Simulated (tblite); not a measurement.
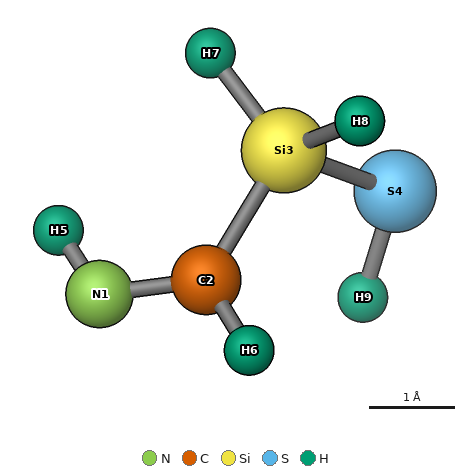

Figure 1. The starting structure (ball-and-stick view, seen at a tilt; atoms are numbered from 1 in the order of the input).

## Geometry relaxation, with input and output: CH$_{5}$NSSi

CH$_{5}$NSSi, computed with GFN2-xTB geometry optimisation, gas phase (tblite 0.8.0).

It belongs to a series of runs on one base structure; here: H on Si replaced by SH.

Input file
```
{"job": {"kind": "relax", "xc": "GFN2-xTB", "basis": "xTB"}, "charge": 0, "multiplicity": 1}
N      1.931700     0.382900    -0.300500
C      0.931600     0.184800     0.489100
Si    -0.584800    -0.717300    -0.018900
S     -2.175500     0.712900    -0.189700
H      1.848800     0.035400    -1.252800
H      1.045100     0.569200     1.523600
H     -0.405000    -1.538300    -1.213200
H     -0.976800    -1.610400     1.102700
H     -1.601400     1.986800    -0.165500
```

The first line tells a small driver script what to run in tblite; the rest is the geometry in Å.

Hardware: 1 CPU thread, shared host.

Launched with:
```bash
OMP_NUM_THREADS=1 python <driver script> task.json out
```

The program's output
```
step      E/eV     max force
  0    -341.46474    2.701
  1    -341.54922    2.581
  2    -341.60973    0.541
  3    -341.62867    0.394
  4    -341.64901    0.490
  5    -341.66343    0.367
  6    -341.67476    0.380
  7    -341.68479    0.321
  8    -341.69634    0.317
  9    -341.70344    0.253
 10    -341.70574    0.098
 11    -341.70616    0.058
 12    -341.70651    0.066
 13    -341.70712    0.105
 14    -341.70780    0.103
 15    -341.70828    0.061
 16    -341.70854    0.041
 17    -341.70876    0.062
 18    -341.70909    0.083
 19    -341.70952    0.083
 20    -341.70997    0.092
 21    -341.71043    0.101
 22    -341.71104    0.107
 23    -341.71196    0.106
 24    -341.71294    0.089
 25    -341.71341    0.052
 26    -341.71362    0.034
 27    -341.71375    0.030
 28    -341.71384    0.039
 29    -341.71397    0.038
 30    -341.71406    0.026
 31    -341.71414    0.026
 32    -341.71423    0.033
 33    -341.71439    0.047
 34    -341.71463    0.055
 35    -341.71489    0.050
 36    -341.71511    0.039
 37    -341.71529    0.035
 38    -341.71543    0.033
 39    -341.71555    0.033
 40    -341.71570    0.042
 41    -341.71594    0.059
 42    -341.71639    0.081
 43    -341.71715    0.109
 44    -341.71861    0.116
 45    -341.71958    0.082
 46    -341.71635    0.364
 47    -341.72017    0.063
 48    -341.72035    0.056
 49    -341.72071    0.057
 50    -341.72106    0.085
 51    -341.72172    0.105
 52    -341.72220    0.079
 53    -341.72242    0.049
 54    -341.72265    0.023
 55    -341.72292    0.021
 56    -341.72323    0.033
 57    -341.72339    0.040
 58    -341.72354    0.023
 59    -341.72362    0.018
 60    -341.72369    0.023
 61    -341.72373    0.016
 62    -341.72378    0.020
 63    -341.72385    0.030
 64    -341.72393    0.036
 65    -341.72403    0.032
 66    -341.72415    0.037
 67    -341.72421    0.025
 68    -341.72423    0.013
 69    -341.72426    0.011
 70    -341.72427    0.010
 71    -341.72428    0.005
```

Trajectory as extended XYZ (Å, eV, eV/Å), 11 of the 72 frames kept, from step=0 to step=71
```
9
Properties=species:S:1:pos:R:3:forces:R:3 step=0 energy=-341.46474
N     1.9317    0.3829   -0.3005   -0.9190   0.1540   1.6000
C     0.9316    0.1848    0.4891    2.4280   0.7990  -0.8740
Si   -0.5848   -0.7173   -0.0189   -1.2100  -1.0030   0.4680
S    -2.1755    0.7129   -0.1897    0.0310   1.0540  -0.1000
H     1.8488    0.0354   -1.2528   -0.2240  -0.1070   0.0610
H     1.0451    0.5692    1.5236    0.0650  -0.1520  -0.7090
H    -0.4050   -1.5383   -1.2132   -0.0300   0.2380  -0.1130
H    -0.9768   -1.6104    1.1027    0.0400   0.2910  -0.3210
H    -1.6014    1.9868   -0.1655   -0.1800  -1.2740  -0.0120
9
Properties=species:S:1:pos:R:3:forces:R:3 step=7 energy=-341.68479
N     1.9677    0.4185   -0.2737   -0.0410  -0.1150  -0.1790
C     0.9745    0.1887    0.4566   -0.2070   0.0670   0.1660
Si   -0.6407   -0.7265    0.0178    0.0020  -0.0720   0.0970
S    -2.2330    0.7220   -0.2112    0.1660   0.0320   0.0080
H     1.8572    0.0462   -1.2140    0.2170   0.0300  -0.2350
H     1.0714    0.5736    1.4641   -0.0360   0.0830   0.2520
H    -0.4320   -1.4699   -1.2246   -0.0900   0.1180  -0.0180
H    -1.0122   -1.6099    1.1223   -0.0090   0.1210  -0.0830
H    -1.5393    1.8632   -0.1624   -0.0020  -0.2650  -0.0070
9
Properties=species:S:1:pos:R:3:forces:R:3 step=14 energy=-341.70780
N     1.9612    0.4150   -0.2774   -0.0730   0.0080   0.0200
C     0.9657    0.2002    0.4598    0.0580   0.0130   0.0400
Si   -0.6411   -0.7337    0.0319   -0.0010  -0.0230  -0.0270
S    -2.2290    0.7010   -0.2110   -0.0490  -0.0590   0.0190
H     1.8851    0.0531   -1.2279    0.0210  -0.0140  -0.0170
H     1.0682    0.5931    1.4726   -0.0330   0.0100  -0.0250
H    -0.4652   -1.4240   -1.2422   -0.0150   0.0010   0.0030
H    -1.0326   -1.5993    1.1336    0.0180  -0.0050  -0.0070
H    -1.4986    1.8005   -0.1645    0.0760   0.0690  -0.0070
9
Properties=species:S:1:pos:R:3:forces:R:3 step=21 energy=-341.71043
N     1.9474    0.4323   -0.2775    0.0160  -0.0470   0.0290
C     0.9607    0.1945    0.4639   -0.0370   0.0840  -0.0410
Si   -0.6394   -0.7484    0.0269   -0.0060   0.0090   0.0060
S    -2.2175    0.7052   -0.1843    0.0160  -0.0130   0.0260
H     1.8908    0.0445   -1.2197   -0.0010   0.0180   0.0040
H     1.0409    0.6163    1.4673   -0.0110  -0.0190  -0.0280
H    -0.4847   -1.4222   -1.2588    0.0030  -0.0030   0.0230
H    -1.0214   -1.6099    1.1334   -0.0030  -0.0390  -0.0090
H    -1.4633    1.7936   -0.1764    0.0230   0.0100  -0.0120
9
Properties=species:S:1:pos:R:3:forces:R:3 step=28 energy=-341.71384
N     1.9391    0.4395   -0.2710    0.0170   0.0020  -0.0060
C     0.9390    0.2098    0.4540    0.0040  -0.0230   0.0000
Si   -0.6452   -0.7601    0.0252    0.0020   0.0190   0.0060
S    -2.2017    0.7203   -0.1344    0.0160   0.0190   0.0160
H     1.9025    0.0394   -1.2090    0.0020   0.0000   0.0080
H     0.9982    0.6438    1.4528    0.0020   0.0170  -0.0030
H    -0.5038   -1.4261   -1.2648    0.0020   0.0020  -0.0060
H    -1.0032   -1.6447    1.1215   -0.0150  -0.0110  -0.0050
H    -1.4113    1.7842   -0.1996   -0.0290  -0.0250  -0.0090
9
Properties=species:S:1:pos:R:3:forces:R:3 step=36 energy=-341.71511
N     1.9434    0.4407   -0.2676    0.0210  -0.0030  -0.0100
C     0.9402    0.2117    0.4533    0.0090   0.0190  -0.0020
Si   -0.6419   -0.7628    0.0286   -0.0030   0.0000   0.0020
S    -2.1964    0.7215   -0.0752   -0.0370   0.0120   0.0050
H     1.9222    0.0252   -1.1987   -0.0030  -0.0230  -0.0090
H     0.9876    0.6744    1.4392   -0.0110  -0.0070   0.0360
H    -0.5120   -1.4127   -1.2702    0.0110   0.0090  -0.0340
H    -1.0185   -1.6693    1.0987    0.0160  -0.0090   0.0250
H    -1.4110    1.7772   -0.2332   -0.0030   0.0040  -0.0130
9
Properties=species:S:1:pos:R:3:forces:R:3 step=43 energy=-341.71715
N     1.9596    0.4233   -0.2617   -0.0380  -0.0350   0.0420
C     0.9458    0.2221    0.4541   -0.0110  -0.0380   0.0110
Si   -0.6415   -0.7535    0.0306   -0.0030  -0.0190   0.0010
S    -2.2101    0.7259    0.0152    0.0520  -0.0210  -0.0200
H     1.9439   -0.0212   -1.1804   -0.0080   0.0150   0.0120
H     0.9813    0.7006    1.4351    0.0180   0.0010  -0.0470
H    -0.5076   -1.3597   -1.2960   -0.0290   0.0490   0.0710
H    -1.0125   -1.6946    1.0796    0.0560   0.0640  -0.0680
H    -1.4454    1.7631   -0.3017   -0.0350  -0.0150  -0.0030
9
Properties=species:S:1:pos:R:3:forces:R:3 step=50 energy=-341.72106
N     1.9884    0.3717   -0.2453   -0.0010  -0.0060   0.0100
C     0.9628    0.2192    0.4654    0.0150   0.0110   0.0000
Si   -0.6372   -0.7211    0.0329   -0.0050   0.0100  -0.0040
S    -2.2361    0.7173    0.0985    0.0520   0.0490  -0.0460
H     1.9576   -0.0831   -1.1587    0.0110   0.0070   0.0150
H     1.0078    0.7122    1.4366    0.0180   0.0080   0.0060
H    -0.4979   -1.2607   -1.3180   -0.0540  -0.0100   0.0100
H    -0.9839   -1.6929    1.0540    0.0170  -0.0210  -0.0130
H    -1.5478    1.7434   -0.3906   -0.0530  -0.0470   0.0220
9
Properties=species:S:1:pos:R:3:forces:R:3 step=57 energy=-341.72339
N     2.0106    0.3490   -0.2288   -0.0110  -0.0040   0.0090
C     0.9751    0.2248    0.4733    0.0160   0.0020  -0.0220
Si   -0.6341   -0.7030    0.0351    0.0170  -0.0030  -0.0100
S    -2.2407    0.7221    0.1442    0.0080   0.0270  -0.0120
H     1.9807   -0.1170   -1.1361    0.0160   0.0000   0.0030
H     1.0241    0.7332    1.4374   -0.0200  -0.0190  -0.0080
H    -0.5389   -1.2166   -1.3302   -0.0060   0.0080   0.0160
H    -0.9563   -1.7146    1.0258    0.0020   0.0160   0.0040
H    -1.6069    1.7282   -0.4459   -0.0220  -0.0280   0.0190
9
Properties=species:S:1:pos:R:3:forces:R:3 step=64 energy=-341.72393
N     2.0309    0.3306   -0.2180   -0.0020  -0.0100   0.0130
C     0.9857    0.2253    0.4723   -0.0020  -0.0030  -0.0090
Si   -0.6306   -0.6878    0.0338    0.0040  -0.0120  -0.0160
S    -2.2423    0.7260    0.1873   -0.0300  -0.0100   0.0170
H     2.0072   -0.1454   -1.1203    0.0110   0.0080  -0.0030
H     1.0261    0.7389    1.4335    0.0040   0.0050  -0.0020
H    -0.5573   -1.1768   -1.3404    0.0010  -0.0030  -0.0060
H    -0.9428   -1.7149    1.0111    0.0010   0.0080   0.0120
H    -1.6633    1.7101   -0.4844    0.0110   0.0170  -0.0060
9
Properties=species:S:1:pos:R:3:forces:R:3 step=71 energy=-341.72428
N     2.0332    0.3314   -0.2155    0.0030   0.0010  -0.0040
C     0.9835    0.2236    0.4671   -0.0010   0.0000   0.0010
Si   -0.6326   -0.6901    0.0278   -0.0040   0.0010   0.0000
S    -2.2466    0.7234    0.1800    0.0020  -0.0020  -0.0010
H     2.0172   -0.1366   -1.1220    0.0010  -0.0040   0.0010
H     1.0209    0.7325    1.4312   -0.0020   0.0030   0.0000
H    -0.5627   -1.1909   -1.3423    0.0010   0.0010  -0.0010
H    -0.9406   -1.7043    1.0203    0.0010   0.0000  -0.0010
H    -1.6587    1.7169   -0.4718   -0.0010   0.0010   0.0040
```

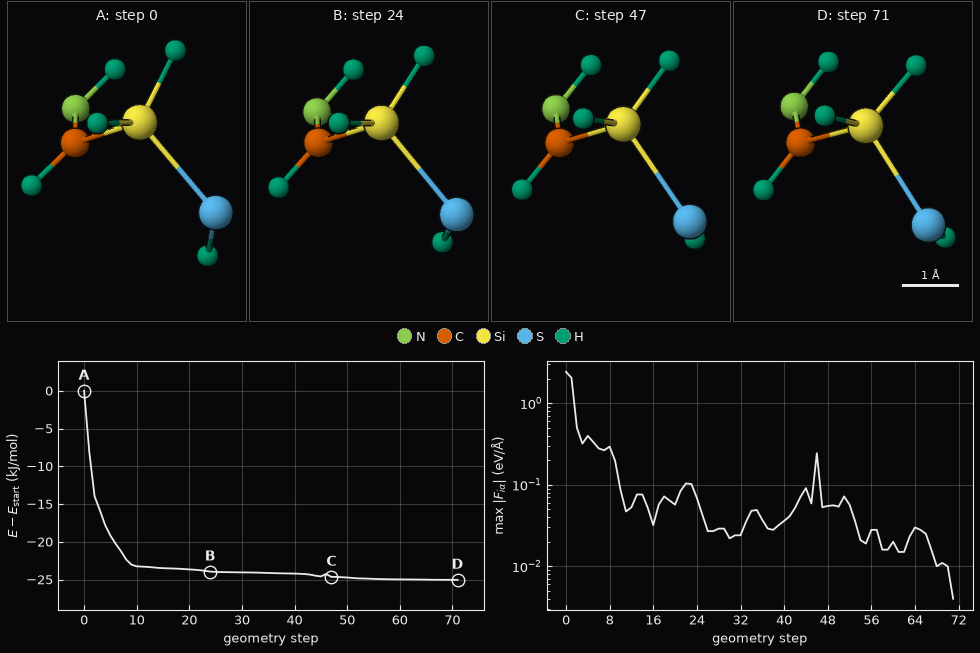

Figure 2. Frames of the relaxation (ball-and-stick view, seen at a tilt) above the curves, on which the letters mark them (steps are counted from 0).

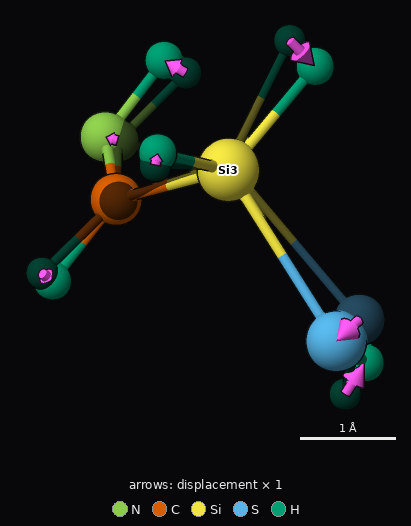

Figure 3. Start (faint) and end (solid) with the displacements as pink arrows, at true length (ball-and-stick view, seen at a tilt). The two geometries are laid on each other by the best rigid fit. H7 moves most after the best rigid fit: 0.41 Å. By element the largest moves are H 0.41 Å, S 0.39 Å, N 0.14 Å, Si 0.07 Å, C 0.07 Å. Among the contacts that change: S4–H9 1.397 → 1.326 Å, C2–Si3 1.836 → 1.908 Å, Si3–H8 1.486 → 1.452 Å, N1–C2 1.290 → 1.257 Å. Among the angles that change: Si3–S4–H9 107.6° → 97.2°, H7–Si3–H8 108.2° → 114.3°, N1–C2–Si3 123.1° → 128.6°. Over 71 geometry steps the energy falls by 25.0 kJ/mol. Largest force component: 2.4 eV/Å at the start, 0.004 eV/Å at the end. (Atoms are counted from 1 in the order of the input.)

Summary

| quantity | value |
| --- | --- |
| outcome | converged |
| total energy | −341.7243 eV |
| peak memory | 0.18 GiB |

The GFN2-xTB geometry optimisation behind this (9 atoms in its input) took 0.49 s of wall time on one thread of Arm Neoverse N1. The machine was shared with other jobs, which can slow a run.
